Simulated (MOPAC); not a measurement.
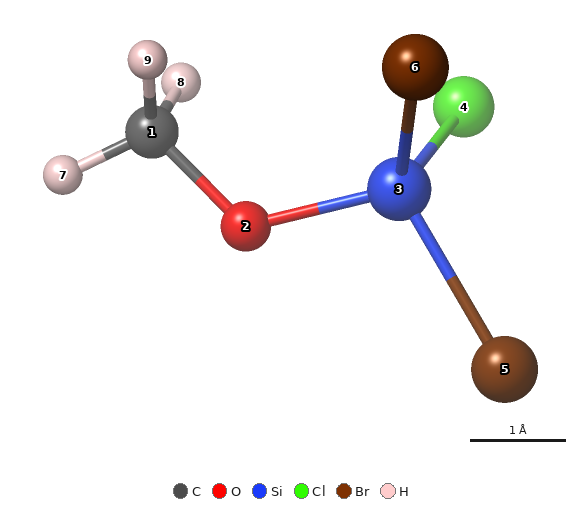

Fig. 1: The structure as given in the input (ball-and-stick view, seen at a tilt; atoms are numbered from 1 in the order of the input). Bond lengths as drawn: Br–Si 2.21 to 2.22 Å, Cl–Si 1.96 Å, C–H 1.05 to 1.17 Å, C–O 1.43 Å and O–Si 1.68 Å.

**Polarizability calculation of CH3Br2ClOSi**

- system: CH3Br2ClOSi, SMILES CO[Si](Cl)(Br)Br
- method: MNDOD, closed shell (MOPAC 23.2.5)

The geometry: force field.

### Input (mol.mop)
```
MNDOD POLAR(E=(0.0,1.17)) SINGLET RELSCF=0.0001 1SCF AUX(PRECISION=9) THREADS=1
CH3Br2ClOSi

C      0.292600 +1    -1.169300 +1     0.850000 +1
O      0.821200 +1    -0.232400 +1    -0.095800 +1
Si    -0.130600 +1     0.962600 +1    -0.805700 +1
Cl    -1.564800 +1     0.065500 +1    -1.787000 +1
Br     1.148600 +1     2.079000 +1    -2.242100 +1
Br    -0.886100 +1     2.347800 +1     0.746000 +1
H      1.053700 +1    -1.806900 +1     1.183800 +1
H     -0.508000 +1    -1.711300 +1     0.373700 +1
H     -0.138100 +1    -0.581200 +1     1.760000 +1
```

Machine: 1 thread of Arm Neoverse N1, 98 GiB of memory available, shared host.

Launch command:
```bash
mopac mol.mop
```

### Log
```
MOPAC v23.2.5
MNDOD CALCULATION RESULTS

 *  MNDOD      - The MNDOD Hamiltonian to be used
 *  POLAR      - CALCULATE FIRST, SECOND AND THIRD-ORDER POLARIZABILITIES
 *  THREADS=1  - MULTI-THREADING NOT USED
MNDOD POLAR(E=(0.0,1.17)) SINGLET RELSCF=0.0001 1SCF AUX(PRECISION=9) THREADS=1
 CH3Br2ClOSi

   ATOM   CHEMICAL          X               Y               Z
  NUMBER   SYMBOL      (ANGSTROMS)     (ANGSTROMS)     (ANGSTROMS)

     1       C          0.29260000  *  -1.16930000  *   0.85000000  *
     2       O          0.82120000  *  -0.23240000  *  -0.09580000  *
     3      Si         -0.13060000  *   0.96260000  *  -0.80570000  *
     4      Cl         -1.56480000  *   0.06550000  *  -1.78700000  *
     5      Br          1.14860000  *   2.07900000  *  -2.24210000  *
     6      Br         -0.88610000  *   2.34780000  *   0.74600000  *
     7       H          1.05370000  *  -1.80690000  *   1.18380000  *
     8       H         -0.50800000  *  -1.71130000  *   0.37370000  *
     9       H         -0.13810000  *  -0.58120000  *   1.76000000  *

          CARTESIAN COORDINATES

    NO.       ATOM           X           Y           Z

     1         C          0.2926     -1.1693      0.8500
     2         O          0.8212     -0.2324     -0.0958
     3        Si         -0.1306      0.9626     -0.8057
     4        Cl         -1.5648      0.0655     -1.7870
     5        Br          1.1486      2.0790     -2.2421
     6        Br         -0.8861      2.3478      0.7460
     7         H          1.0537     -1.8069      1.1838
     8         H         -0.5080     -1.7113      0.3737
     9         H         -0.1381     -0.5812      1.7600

           Empirical Formula: C H3 O Si Cl Br2  =     9 atoms

      MOLECULAR POINT GROUP   :   C1

 SINGLET STATE CALCULATION

      RHF CALCULATION, NO. OF DOUBLY OCCUPIED LEVELS = 19

  SCF CRITERION =    0.1000E-09

 -------------------------------------------------------------------------------
 MNDOD POLAR(E=(0.0,1.17)) SINGLET RELSCF=0.0001 1SCF AUX(PRECISION=9) THREADS=1
 CH3Br2ClOSi

     1SCF WAS SPECIFIED, SO BFGS WAS NOT USED
     SCF FIELD WAS ACHIEVED

                              MNDOD CALCULATION

          FINAL HEAT OF FORMATION =       -128.69162 KCAL/MOL =    -538.44575 KJ/MOL

          COSMO AREA              =        163.67 SQUARE ANGSTROMS
          COSMO VOLUME            =        165.07 CUBIC ANGSTROMS

          IONIZATION POTENTIAL    =         10.957329 EV
          HOMO LUMO ENERGIES (EV) =        -10.957 -1.156
          NO. OF FILLED LEVELS    =         19
          MOLECULAR WEIGHT        =        254.3806         POINT GROUP:  C1

          MOLECULAR DIMENSIONS (Angstroms)

            Atom       Atom       Distance
            H     7   Br     5     5.18131
           Br     6   Cl     4     3.47609
           Br     5   Cl     4     2.43521

          SCF CALCULATIONS        =          1

          WALL-CLOCK TIME         =      0.023 SECONDS
          COMPUTATION TIME        =      0.024 SECONDS

   ATOM   CHEMICAL          X               Y               Z
  NUMBER   SYMBOL      (ANGSTROMS)     (ANGSTROMS)     (ANGSTROMS)

     1       C          0.29260000  *  -1.16930000  *   0.85000000  *
     2       O          0.82120000  *  -0.23240000  *  -0.09580000  *
     3      Si         -0.13060000  *   0.96260000  *  -0.80570000  *
     4      Cl         -1.56480000  *   0.06550000  *  -1.78700000  *
     5      Br          1.14860000  *   2.07900000  *  -2.24210000  *
     6      Br         -0.88610000  *   2.34780000  *   0.74600000  *
     7       H          1.05370000  *  -1.80690000  *   1.18380000  *
     8       H         -0.50800000  *  -1.71130000  *   0.37370000  *
     9       H         -0.13810000  *  -0.58120000  *   1.76000000  *

                             CARTESIAN COORDINATES

   1    C        0.292600000    -1.169300000     0.850000000
   2    O        0.821200000    -0.232400000    -0.095800000
   3   Si       -0.130600000     0.962600000    -0.805700000
   4   Cl       -1.564800000     0.065500000    -1.787000000
   5   Br        1.148600000     2.079000000    -2.242100000
   6   Br       -0.886100000     2.347800000     0.746000000
   7    H        1.053700000    -1.806900000     1.183800000
   8    H       -0.508000000    -1.711300000     0.373700000
   9    H       -0.138100000    -0.581200000     1.760000000

           Empirical Formula: C H3 O Si Cl Br2  =     9 atoms

      MOLECULAR POINT GROUP   :   C1

                  EIGENVALUES
 -43.31500 -29.36864 -23.03036 -21.34677 -21.01975 -18.74503 -17.23292 -16.97569
 -15.84838 -14.49316 -14.28884 -13.91392 -13.03454 -12.67485 -12.25406 -11.78623
 -11.38668 -11.23826 -10.95733  -1.15606   0.14579   0.93200   1.38710   2.91314
   3.41152   4.16724   4.56418  11.71472  11.94815  12.43953  12.56291  13.57548
  18.67201  18.78011  18.85026  19.11202  19.11838  35.11495  35.15422  35.21070
  35.28915  35.40484  35.42919  35.62769  35.63372  35.85835  35.86665

              NET ATOMIC CHARGES AND DIPOLE CONTRIBUTIONS

  ATOM NO.   TYPE          CHARGE      No. of ELECS.   s-Pop       p-Pop       d-Pop
    1          C           0.260716        3.7393     1.20969     2.52960
    2          O          -0.411283        6.4113     1.76965     4.64163
    3         Si           0.467632        3.5324     1.00607     1.92565     0.60065
    4         Cl          -0.043957        7.0440     1.93941     5.07457     0.02997
    5         Br          -0.135444        7.1354     1.94041     5.18264     0.01239
    6         Br          -0.159226        7.1592     1.93983     5.20663     0.01276
    7          H           0.033960        0.9660     0.96604
    8          H          -0.005815        1.0058     1.00582
    9          H          -0.006583        1.0066     1.00658
 DIPOLE           X         Y         Z       TOTAL
 POINT-CHG.    -1.098    -2.233     0.836     2.625
 HYBRID         0.050    -0.239     0.137     0.280
 SUM           -1.048    -2.473     0.973     2.856

          ATOMIC ORBITAL ELECTRON POPULATIONS

     Atom    s        px        py        pz      x^2-y^2     xz        z^2       yz        xy
    1  C   1.20969   0.89284   0.82366   0.81309
    2  O   1.76965   1.60490   1.46653   1.57021
    3 Si   1.00607   0.61894   0.64949   0.65723   0.13089   0.11045   0.12893   0.11233   0.11805
    4 Cl   1.93941   1.60061   1.74320   1.73077   0.00553   0.00805   0.00417   0.00525   0.00696
    5 Br   1.94041   1.73392   1.78189   1.66684   0.00164   0.00299   0.00191   0.00327   0.00258
    6 Br   1.93983   1.86241   1.71441   1.62981   0.00174   0.00225   0.00228   0.00405   0.00244
    7  H   0.96604
    8  H   1.00582
    9  H   1.00658

 ENERGY OF "REORIENTED" SYSTEM WITHOUT FIELD:     -128.6916240059

  NFREQ=  2  IWFLB=  0  IBET=  1  IGAM=  1
  ATOL= 0.10000D-02  BTOL= 0.10000D-02    MAXITU=  500    MAXITA=  150

 CALCULATION OF STATIC FIELD QUANTITIES

 +++++ ALPHA AT       0.00000 EV.

                           COMPONENTS OF ALPHA

                     *X           *Y           *Z
           *=X:      38.4626      11.7242      -4.6195
           *=Y:       4.8847      44.6274       7.7246
           *=Z:      -8.0732      -1.8296      49.3794

  ISOTROPIC AVERAGE ALPHA =      44.15646 A.U. =      6.54293 ANG.**3

 +++++ BETA (SECOND HARMONIC GENERATION) AT       0.00000 EV.

                              COMPONENTS OF BETA
            *XX         *XY         *YY         *XZ         *YZ         *ZZ
   *=X   -19.41904    39.10477    38.78473  -119.84616  -188.25823   -22.58691
   *=Y    42.87528    27.12968   213.14471  -176.97254   -10.53744   189.53273
   *=Z  -127.09078  -195.33328   -66.24864    -5.21406   201.49434  -102.53546

 AVERAGE BETAX(SHG) VALUE AT   0.00000 EV =          0.3544 a.u. =  0.306170E-32 ESU
 AVERAGE BETAY(SHG) VALUE AT   0.00000 EV =        270.6081 a.u. =  0.233790E-29 ESU
 AVERAGE BETAZ(SHG) VALUE AT   0.00000 EV =       -152.3426 a.u. = -0.131615E-29 ESU

 AVERAGE BETA (SHG) VALUE AT   0.00000 EV =        310.5433 a.u. =  0.268291E-29 ESU
   (1 a.u. = 8.639418X10-33 esu)

 +++++ ALPHA AT       0.00000 EV.

                           COMPONENTS OF ALPHA

                     *X           *Y           *Z
           *=X:      38.7856      11.8779      -4.5632
           *=Y:       7.2765      45.3118       7.9584
           *=Z:      -5.7129      -0.7198      49.8314

  ISOTROPIC AVERAGE ALPHA =      44.64293 A.U. =      6.61502 ANG.**3

 GAMMA (THIRD HARMONIC GENERATION) AT    0.00000 EV.

 GAMMA(X,X,X,X) =          5094.75320
 GAMMA(Y,Y,Y,Y) =          9154.87645
 GAMMA(Z,Z,Z,Z) =         10228.86382
 GAMMA(X,X,Y,Y) =          3244.81683
 GAMMA(X,X,Z,Z) =          3730.78843
 GAMMA(Y,Y,X,X) =          3328.04011
 GAMMA(Y,Y,Z,Z) =          5190.56982
 GAMMA(Z,Z,X,X) =          3950.71546
 GAMMA(Z,Z,Y,Y) =          5262.92672

 AVERAGE GAMMA VALUE AT    0.00000 =          9837.27016 a.u. =         4954.74040 ESU (X10-39)

 CALCULATION FOR A FREQUENCY OF    1.17000 EV  =       0.04300 A.U.
                  WAVELENGTH OF    1059.69 NM  =    9436.68297 CM(-1)

 +++++ ALPHA AT       1.17000 EV.

                           COMPONENTS OF ALPHA

                     *X           *Y           *Z
           *=X:      39.3228      12.5158      -4.0298
           *=Y:       6.7050      45.7442       8.7496
           *=Z:     -14.4111      -4.4525      49.1528

  ISOTROPIC AVERAGE ALPHA =      44.73994 A.U. =      6.62939 ANG.**3

 +++++ BETA (SECOND HARMONIC GENERATION) AT       1.17000 EV.

                              COMPONENTS OF BETA
            *XX         *XY         *YY         *XZ         *YZ         *ZZ
   *=X   -22.15050    70.05098    54.10041  -123.00196  -196.20737   -27.21145
   *=Y   107.30385    50.09302   220.73774  -174.02268    -7.59685   191.04366
   *=Z  -138.52528  -187.21558   -65.05405    44.72079   228.50234   -88.84295

 AVERAGE BETAX(SHG) VALUE AT   1.17000 EV =         30.0130 a.u. =  0.259295E-30 ESU
 AVERAGE BETAY(SHG) VALUE AT   1.17000 EV =        311.5335 a.u. =  0.269147E-29 ESU
 AVERAGE BETAZ(SHG) VALUE AT   1.17000 EV =       -146.2612 a.u. = -0.126361E-29 ESU

 AVERAGE BETA (SHG) VALUE AT   1.17000 EV =        345.4652 a.u. =  0.298462E-29 ESU
   (1 a.u. = 8.639418X10-33 esu)

 +++++ ALPHA AT       3.51000 EV.

                           COMPONENTS OF ALPHA

                     *X           *Y           *Z
           *=X:      42.5940      16.4819      -1.8241
           *=Y:       8.2110      50.6835      13.5157
           *=Z:      -6.3741      -1.5415      54.2979

  ISOTROPIC AVERAGE ALPHA =      49.19180 A.U. =      7.28905 ANG.**3

 GAMMA (THIRD HARMONIC GENERATION) AT    1.17000 EV.

 GAMMA(X,X,X,X) =          6355.10631
 GAMMA(Y,Y,Y,Y) =         11322.30890
 GAMMA(Z,Z,Z,Z) =         12487.43478
 GAMMA(X,X,Y,Y) =          3028.40914
 GAMMA(X,X,Z,Z) =          4223.21562
 GAMMA(Y,Y,X,X) =          4308.48051
 GAMMA(Y,Y,Z,Z) =          6474.34256
 GAMMA(Z,Z,X,X) =          4690.18565
 GAMMA(Z,Z,Y,Y) =          6503.82431

 AVERAGE GAMMA VALUE AT    1.17000 =         11878.66155 a.u. =         5982.92853 ESU (X10-39)

 *                    *
 * JOB ENDED NORMALLY *
 *                    *

 TOTAL JOB TIME:             0.18 SECONDS

 == MOPAC DONE ==
```

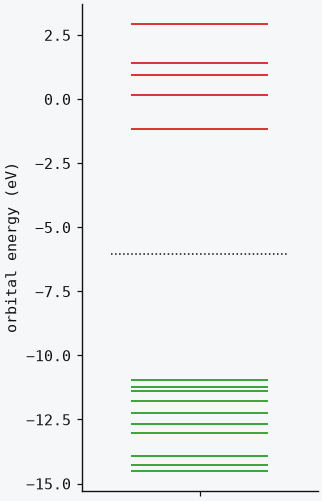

Fig. 2: Orbital energies near the frontier; the dotted line parts filled from empty levels, and levels within 0.02 eV of each other stand side by side. Highest filled −10.96 eV, lowest empty −1.16 eV, 9.80 eV apart.

### Results in brief

```json
{"quantity": "outcome", "value": "converged"}
{"quantity": "heat of formation", "value": "−128.69 kcal/mol"}
{"quantity": "basis functions", "value": "47"}
{"quantity": "HOMO", "value": "−10.96 eV"}
{"quantity": "LUMO", "value": "−1.16 eV"}
{"quantity": "dipole moment", "value": "2.86 D"}
{"quantity": "peak memory", "value": "0.071 GiB"}
```

### Remarks

Settings noted for this run: relscf. MOPAC's energies along a path are heats of formation.
